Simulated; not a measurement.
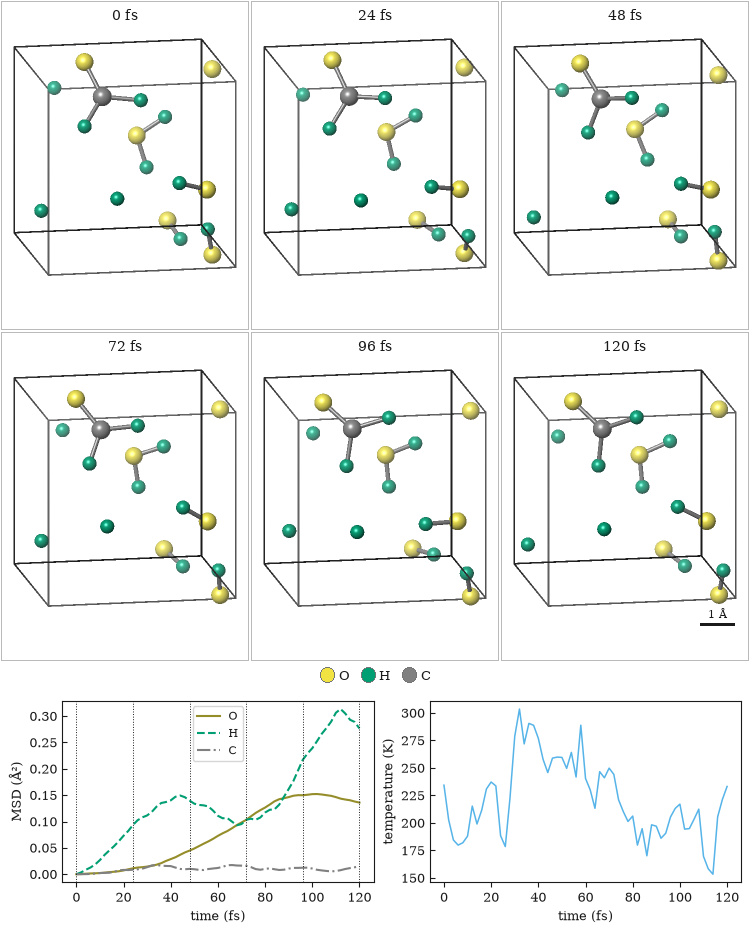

First-principles dynamics of a periodic cell with 4 H2O + 1 H2CO at 0.937 g/cm³, 120 fs long. It starts from the last geometry of an earlier run, with fresh velocities. Frames and the history of the run. Style: ball-and-stick. Shown: the simulation cell, from a free direction.

These are results of DFT r2SCAN-D3(BJ), scalar-relativistic, plane waves, PAW, not measurements. Run with plane-wave cutoff 500 eV; k-point mesh 1 × 1 × 1; Fermi-Dirac smearing 0.05 eV; low-accuracy preset; Langevin thermostat (NVT); set temperature 250 K; time step 2 fs; friction 0.005 per fs.

What happens in this trajectory?

The mean temperature in the second half is 207 K (standard deviation 25 K). The potential energy still changes at the end, so equilibrium isn't shown. The potential energy in the second half lies on average 13.0 meV per atom above the first frame. Root-mean-square distances from the starting positions over the second half, with the common drift of all atoms taken out: H 0.43 Å, O 0.36 Å, C 0.11 Å. The heavy atoms stay within a fraction of a molecule's size of their starting places; so short a run doesn't tell a liquid from a solid. The time step of 2 fs is long for the fastest vibrations here (lightest element hydrogen).

Limits of the set-up: the program's low-accuracy preset was used; the periodic images lie only 5.7 Å apart, so the values are limited by the cell's size.

Cost: 10 min on 1 thread of Intel(R) Xeon(R) Platinum 8259CL CPU @ 2.50GHz (Skylake/Cascade Lake) (shared host), peak memory 0.71 GiB.
